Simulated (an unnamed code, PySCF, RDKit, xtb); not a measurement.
# MoSF4: which of the isomers drawn lies lowest?, part 2 of 2

A sample of isomers of MoSF4 is drawn. Aim: find which of them has the lowest free energy at 298.15 K, then its properties. The sample is small against all isomers, and the most stable one of this formula need not be in it. One structure proposed beforehand is put among the starts (marked given), to see whether the search confirms or beats it.

xtb, the unnamed code and PySCF; isolated molecules. The steps go on from the part before.

## (12) Putting it together

Energies in kcal/mol from c276; G adds the thermal terms to the CCSD(T)/def2-SVP + MP2/def2-TZVPP - MP2/def2-SVP energy. The columns left of the relaxed level are at the tight-binding geometries.

```csv
label,SMILES,spin,r2SCAN-D4/def2-SVP,PBE0-D4/def2-SVP,HF/def2-SVP,MP2/def2-SVP,CCSD(T)/def2-SVP + MP2/def2-TZVPP - MP2/def2-SVP,G,share at equilibrium,T1
c276,[F][Mo]([F])([F])([F])=[S],singlet,0.0,0.0,0.0,0.0,0.0,0.0,100.0 %,0.023
c524,[F][Mo]([F])([F])([F])=[S],singlet,8.5,22.0,25.7,17.8,18.6,17.5,< 0.1 %,0.022
c276t,[F][Mo]([F])([F])([F])=[S],triplet,63.1,39.2,-5.5,68.1,44.5,41.9,< 0.1 %,0.025
```

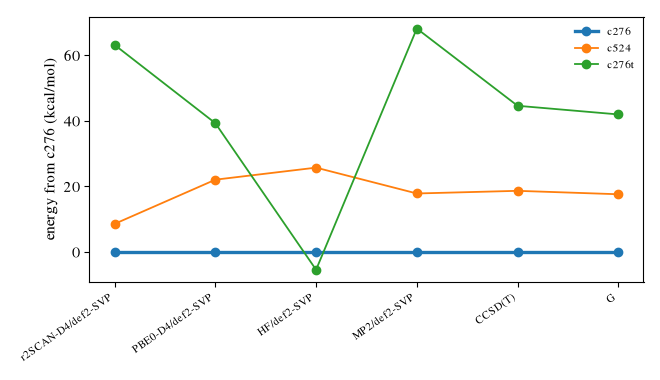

The finalists at each level, measured from c276.

Lowest found: c276, `[F][Mo]([F])([F])([F])=[S]`, a singlet of point group C4v. Bond lengths: F1–Mo5 1.834 Å, F2–Mo5 1.834 Å, F3–Mo5 1.834 Å, F4–Mo5 1.834 Å, Mo5–S6 2.066 Å. Angles: F1–Mo5–F2 86.0°, F1–Mo5–F3 149.6°, F1–Mo5–F4 86.0°, F1–Mo5–S6 105.2°, F2–Mo5–F3 86.0°, F2–Mo5–F4 149.5°, F2–Mo5–S6 105.2°, F3–Mo5–F4 86.0°, F3–Mo5–S6 105.2°, F4–Mo5–S6 105.2°.

```xyz
6

F    -0.8679    0.0879   -1.6939
F    -1.3147   -0.7899    0.6066
F     1.1457   -1.0368    0.9903
F     1.5926   -0.1591   -1.3102
Mo    0.1567   -0.0260   -0.1772
S     0.2330    1.8980    0.5716
```

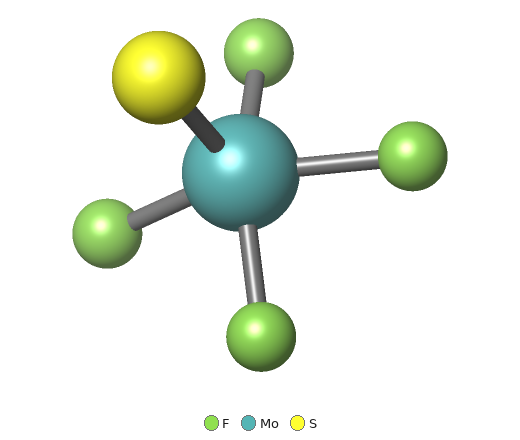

The lowest structure found, seen from a chosen angle (fluorine green, molybdenum teal, sulfur yellow).

## (13) Density, orbitals and dipole (PBE0/def2-TZVPD)

input.yaml

```yaml
crystal:
  periodic: [false, false, false]
  atoms:
    - {symbol: F, position_ang: [-0.867911, 0.087917, -1.693874]}
    - {symbol: F, position_ang: [-1.314738, -0.789920, 0.606556]}
    - {symbol: F, position_ang: [1.145746, -1.036762, 0.990324]}
    - {symbol: F, position_ang: [1.592567, -0.159116, -1.310168]}
    - {symbol: Mo, position_ang: [0.156695, -0.026037, -0.177240]}
    - {symbol: S, position_ang: [0.232956, 1.897957, 0.571620]}
basis:
  gaussian: {orbitals: def2-TZVPD}
hamiltonian: {xc: {name: PBE0}}
output: {forces: true, orbitals: {seedname: orbitals}}
```

Run with:

```bash
$ dft run input.yaml --threads 2 --pin off --max-ram 5220MiB --events-out events.jsonl --progress --plain --runs-dir runs
```

The program printed, cut to the lines that bear on the results:

```text
Warning: RAYON_NUM_THREADS=2 ignored (pool sized by the plan → 2); use --threads N
Functional definition: PBE0
  name "PBE0"
[...]
1481 factors; their error is unknown
[...]
mean field -23555.41687202 eV, -865.6456036119 hartree, gradient 5.4e-6 eV, S^2 0.000000; 0 other end points of the search recorded, 0 dependent functions left out
[...]
reference -23555.41692479 eV, -865.6456055512 hartree; 33, 33 occupied and 213, 213 virtual orbitals, 1481 factors
Total energy: -23555.41692479 eV, -865.6456055512 hartree
Atom 0 at    -0.867911     0.087917    -1.693874 Å, force    -0.028321    -0.020710    -0.049773 eV/Å
Atom 1 at    -1.314738    -0.789920     0.606556 Å, force    -0.040300    -0.044005     0.011777 eV/Å
Atom 2 at     1.145746    -1.036762     0.990324 Å, force     0.025479    -0.050593     0.021997 eV/Å
Atom 3 at     1.592567    -0.159116    -1.310168 Å, force     0.037463    -0.027132    -0.039491 eV/Å
Atom 4 at     0.156695    -0.026037    -0.177240 Å, force     0.008804     0.223319     0.086849 eV/Å
Atom 5 at     0.232956     1.897957     0.571620 Å, force    -0.003126    -0.080878    -0.031359 eV/Å
Dipole moment:     0.011881     0.299789     0.116684 e Å
```

It took 14 s on 2 threads of Arm Neoverse V2, shared host; peak memory 0.79 GiB.

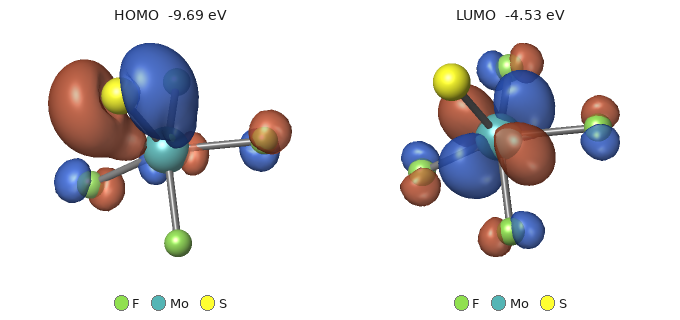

Frontier orbitals of this run, surfaces at ±0.2 Å^-3/2.

## (14) Frequencies after a tight-binding relaxation (GFN2-xTB)

start.xyz

```xyz
6
c276
F     -0.867911     0.087917    -1.693874
F     -1.314738    -0.789920     0.606556
F      1.145746    -1.036762     0.990324
F      1.592567    -0.159116    -1.310168
Mo     0.156695    -0.026037    -0.177240
S      0.232956     1.897957     0.571620
```

Run with:

```bash
$ xtb start.xyz --gfn 2 --ohess tight
```

The program printed, cut to the lines that bear on the results:

```text
* xtb version 6.7.1
[...]
          :  # basis functions                  36          :
[...]
          :  # electrons                        40          :
[...]
          :  Hamiltonian                  GFN2-xTB          :
[...]
          :  net charge                          0          :
          :  unpaired electrons                  0          :
[...]
   *** convergence criteria satisfied after 14 iterations ***
[...]
   *** GEOMETRY OPTIMIZATION CONVERGED AFTER 7 ITERATIONS ***
[...]
   *** convergence criteria satisfied after 3 iterations ***
[...]
         ::                     SUMMARY                     ::
         :::::::::::::::::::::::::::::::::::::::::::::::::::::
         :: total energy             -24.497862465797 Eh    ::
         :: gradient norm              0.000013022542 Eh/a0 ::
         :: HOMO-LUMO gap              3.100018971821 eV    ::
         ::.................................................::
         :: SCC energy               -24.544635012693 Eh    ::
         :: -> isotropic ES            0.116573848578 Eh    ::
         :: -> anisotropic ES         -0.005372679736 Eh    ::
         :: -> anisotropic XC          0.003547366321 Eh    ::
         :: -> dispersion             -0.004910400017 Eh    ::
         :: repulsion energy           0.046772546896 Eh    ::
         :: add. restraining           0.000000000000 Eh    ::
         :: total charge              -0.000000000000 e     ::
         :::::::::::::::::::::::::::::::::::::::::::::::::::::
[...]
        20        2.0000           -0.4582097             -12.4685 (HOMO)
        21                         -0.3442861              -9.3685 (LUMO)
[...]
     #   Z          covCN         q      C6AA      α(0)
     1   9          0.736    -0.287    12.176     4.121
     2   9          0.736    -0.287    12.176     4.121
     3   9          0.736    -0.287    12.176     4.121
     4   9          0.736    -0.287    12.176     4.121
     5  42          3.865     1.234   322.041    36.944
     6  16          0.919    -0.087   142.739    20.208
[...]
          | TOTAL ENERGY              -24.497862465797 Eh   |
          | TOTAL ENTHALPY            -24.479633881352 Eh   |
          | TOTAL FREE ENERGY         -24.519239128051 Eh   |
          | GRADIENT NORM               0.000013007527 Eh/α |
[...]
```

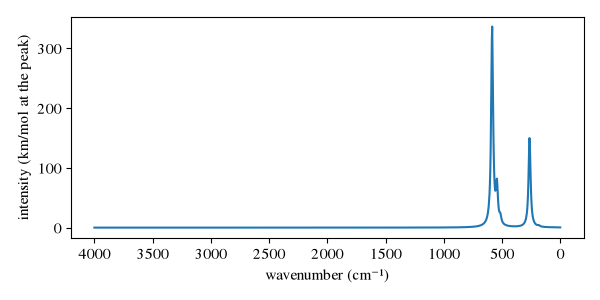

Harmonic infrared spectrum, unscaled, lines broadened by 10 cm⁻¹.

## (15) Electronic excitations (TD-PBE0/def2-SVPD)

An in-house driver calls PySCF's response routines at TD-PBE0/def2-SVPD; it has no typed input.

The program printed:

```text
coarse grid: 35688 points
cycle   1  E = -864.7521207831  dE = -7.458e+00  |g| = 1.224e+00  |ddm| = 3.949e+00
cycle   2  E = -862.6075684048  dE =  2.145e+00  |g| = 3.735e+00  |ddm| = 3.261e+00
cycle   3  E = -864.9953961778  dE = -2.388e+00  |g| = 3.397e-01  |ddm| = 2.544e+00
cycle   4  E = -864.9765972404  dE =  1.880e-02  |g| = 4.189e-01  |ddm| = 7.522e-01
cycle   5  E = -865.0202517370  dE = -4.365e-02  |g| = 1.062e-01  |ddm| = 5.226e-01
cycle   6  E = -865.0232481716  dE = -2.996e-03  |g| = 1.062e-02  |ddm| = 1.291e-01
cycle   7  E = -865.0232818735  dE = -3.370e-05  |g| = 2.565e-03  |ddm| = 1.953e-02
cycle   8  E = -865.0232838164  dE = -1.943e-06  |g| = 4.423e-04  |ddm| = 3.751e-03
final grid: 72568 points
cycle   9  E = -865.0232193786  dE = -1.545e-07  |g| = 1.057e-03  |ddm| = 2.513e-03
cycle  10  E = -865.0232186113  dE =  7.674e-07  |g| = 2.303e-03  |ddm| = 2.576e-03
cycle  11  E = -865.0232195840  dE = -9.728e-07  |g| = 1.159e-04  |ddm| = 1.724e-03
cycle  12  E = -865.0232195828  dE =  1.238e-09  |g| = 1.310e-04  |ddm| = 2.444e-04
cycle  13  E = -865.0232195874  dE = -4.564e-09  |g| = 1.428e-05  |ddm| = 1.387e-04
cycle  14  E = -865.0232195874  dE = -2.956e-11  |g| = 9.650e-06  |ddm| = 2.191e-05
converged SCF energy = -865.0232195874

Static polarisability (au): isotropic 61.395, principal 53.906 53.907 76.373

Singlet excitations
state   eV       nm        f      main configurations
  1   3.3908    365.6   0.00051   H->L 0.99
  2   3.3909    365.6   0.00051   H-1->L 0.99
  3   3.6846    336.5   0.00000   H-1->L+1 0.47, H->L+2 0.47
  4   3.9809    311.4   0.00000   H->L+2 0.49, H-1->L+1 0.49
  5   4.0513    306.0   0.00000   H->L+1 0.48, H-1->L+2 0.48
  6   4.8663    254.8   0.00000   H-2->L 0.98
  7   5.3450    232.0   0.00437   H-2->L+1 0.96
  8   5.3451    232.0   0.00436   H-2->L+2 0.96

Triplet excitations (Tamm-Dancoff, eV): 2.8945 3.1889 3.1890
```

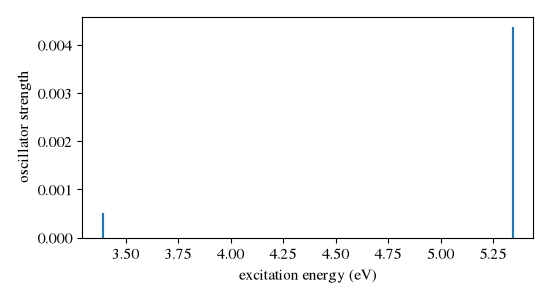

Vertical excitations as sticks.

The roots found:

```csv
excited state,energy (eV),strength
1,3.391,0.0005
2,3.391,0.0005
3,3.685,0.0000
4,3.981,0.0000
5,4.051,0.0000
6,4.866,0.0000
7,5.345,0.0044
8,5.345,0.0044
```

## (16) The cation at the same geometry (PBE0/def2-TZVPD)

input.yaml: that of step 13 with these lines changed.

```diff
@@ -10,4 +10,9 @@
 basis:
-  gaussian: {orbitals: def2-TZVPD}
-hamiltonian: {xc: {name: PBE0}}
-output: {forces: true, orbitals: {seedname: orbitals}}
+  gaussian:
+    orbitals: def2-TZVPD
+total_charge: 1
+magnetization:
+  spin_polarized: true
+  initial_magnetization: 1
+hamiltonian:
+  xc: {name: PBE0}
```

Run with:

```bash
$ dft run input.yaml --threads 2 --pin off --max-ram 5220MiB --events-out events.jsonl --progress --plain --runs-dir runs
```

The program printed:

```text
Warning: RAYON_NUM_THREADS=2 ignored (pool sized by the plan → 2); use --threads N
[... 2 set-up lines as earlier in the session ...]
  parameter a = 0.25
  parameter kappa = 0.804
  parameter beta = 0.06672455060314922
  exchange = (1 - a)*pbe_x(kappa = kappa, mu = beta*pi^2/3) + a*exact_x
  correlation = pbe_c(beta = beta)
1481 factors; their error is unknown
mean field evaluation 1: about -23525.1037 eV, gradient 7.5e1 eV
mean field evaluation 2: about -23297.9207 eV, gradient 2.5e2 eV
mean field evaluation 4: about -23538.0232 eV, gradient 3.5e1 eV
mean field evaluation 8: about -23543.5024 eV, gradient 3.0e-1 eV
mean field evaluation 16: about -23543.6262 eV, gradient 6.5e-3 eV
mean field evaluation 32: about -23543.6268 eV, gradient 1.8e-1 eV
mean field evaluation 64: about -23543.6260 eV, gradient 1.2e-1 eV
mean field -23543.63498079 eV, -865.2126270950 hartree, gradient 5.5e-6 eV, S^2 0.757604; 4 other end points of the search recorded, 0 dependent functions left out
reference -23543.63503262 eV, -865.2126289996 hartree; 33, 32 occupied and 213, 214 virtual orbitals, 1481 factors
Total energy: -23543.63503262 eV, -865.2126289996 hartree
```

It took 1.9 min on 2 threads of Arm Neoverse V2, shared host; peak memory 1.4 GiB.

Difference from the parent: 11.78 eV.

## (17) The anion at the same geometry (PBE0/def2-TZVPD)

input.yaml: that of step 16 with these lines changed.

```diff
@@ -12,3 +12,3 @@
     orbitals: def2-TZVPD
-total_charge: 1
+total_charge: -1
 magnetization:
@@ -18 +18,3 @@
   xc: {name: PBE0}
+scf:
+  lower_state_search: "off"
```

Run with:

```bash
$ dft run input.yaml --threads 2 --pin off --max-ram 5220MiB --events-out events.jsonl --progress --plain --runs-dir runs
```

The program printed, cut to the lines that bear on the results:

```text
Warning: RAYON_NUM_THREADS=2 ignored (pool sized by the plan → 2); use --threads N
[... 2 set-up lines as earlier in the session ...]
[...]
1481 factors; their error is unknown
[...]
mean field -23558.10732956 eV, -865.7444761026 hartree, gradient 5.2e-7 eV, S^2 0.758344; 0 other end points of the search recorded, 0 dependent functions left out
reference -23558.10737911 eV, -865.7444779236 hartree; 34, 33 occupied and 212, 213 virtual orbitals, 1481 factors
Total energy: -23558.10737911 eV, -865.7444779236 hartree
Checks for a lower state left out: stability, starts, cluster_reference, orbital_swaps, neighbouring_geometries, increment
```

Wall time 28 s (2 threads of Arm Neoverse V2, shared host); peak memory 0.94 GiB.

Parent less the species with the added electron: 2.69 eV.

## (18) The triplet at the same geometry (PBE0/def2-TZVPD)

input.yaml: that of step 17 with these lines changed.

```diff
@@ -12,9 +12,6 @@
     orbitals: def2-TZVPD
-total_charge: -1
 magnetization:
   spin_polarized: true
-  initial_magnetization: 1
+  initial_magnetization: 2
 hamiltonian:
   xc: {name: PBE0}
-scf:
-  lower_state_search: "off"
```

Run with:

```bash
$ dft run input.yaml --threads 2 --pin off --max-ram 5220MiB --events-out events.jsonl --progress --plain --runs-dir runs
```

The program printed, cut to the lines that bear on the results:

```text
Warning: RAYON_NUM_THREADS=2 ignored (pool sized by the plan → 2); use --threads N
[... 2 set-up lines as earlier in the session ...]
[...]
1481 factors; their error is unknown
[...]
mean field -23552.54469457 eV, -865.5400530374 hartree, gradient 6.6e-6 eV, S^2 2.005831; 10 other end points of the search recorded, 0 dependent functions left out
reference -23552.54474489 eV, -865.5400548864 hartree; 34, 32 occupied and 212, 214 virtual orbitals, 1481 factors
Total energy: -23552.54474489 eV, -865.5400548864 hartree
```

Wall time 4.2 min (2 threads of Arm Neoverse V2, shared host); peak memory 1.4 GiB.

It lies 2.87 eV above the singlet.

## (19) Summary of results

The summary covers parts 1 to 2.

```
                                                   quantity                                                                  value
                                     lowest structure found                               [F][Mo]([F])([F])([F])=[S], singlet, C4v
                                              next finalist         [F][Mo]([F])([F])([F])=[S], singlet, 17.5 kcal/mol higher in G
                  share at equilibrium, among the finalists                                                                100.0 %
                                                     funnel  9 starts, 3 minima at GFN2-xTB, 5 screening runs, 3 relaxed, 3 ranked
harmonic wavenumbers, lowest and highest (PBE0-D4/def2-SVP)                                                       125 and 739 cm⁻¹
                        rotational constants, same geometry                                         0.07085, 0.06264, 0.06264 cm⁻¹
                            dipole moment (PBE0/def2-TZVPD)                                                                 1.55 D
                              HOMO energy (PBE0/def2-TZVPD)                                                               -9.69 eV
                              LUMO energy (PBE0/def2-TZVPD)                                                               -4.53 eV
                            HOMO–LUMO gap (PBE0/def2-TZVPD)                                                                5.17 eV
                      lowest excitation (TD-PBE0/def2-SVPD)                                                    3.39 eV (f = 0.001)
        lowest triplet excitation, same level, Tamm-Dancoff                                                                2.89 eV
                                 vertical ionisation energy                                                               11.78 eV
                                 vertical electron affinity                                                                2.69 eV
                              vertical triplet less singlet                                                               +2.87 eV
```

`[F][Mo]([F])([F])([F])=[S]` comes out lowest. The next finalist is drawn with the same bonds. r2SCAN-D4/def2-SVP, PBE0-D4/def2-SVP and MP2/def2-SVP already put its bonding pattern lowest among the structures in one piece; HF/def2-SVP favours the triplet [F][Mo]([F])([F])([F])=[S]. A large T1 diagnostic among the finalists warns that one reference determinant may not suffice. It concerns: the winner; the finalist [F][Mo]([F])([F])([F])=[S] (singlet). Spin-orbit coupling, which matters for elements this heavy, is left out. The structure proposed beforehand is the winner. The search is not exhaustive (a finite list of starts, one conformer a finalist), so a lower isomer can't be ruled out. Only 1 drawn pattern was tried, so whole families of isomers are missing, and the result ranks this sample alone. The lowest isomer need not be the one that is made and kept in a bottle, which depends on barriers.
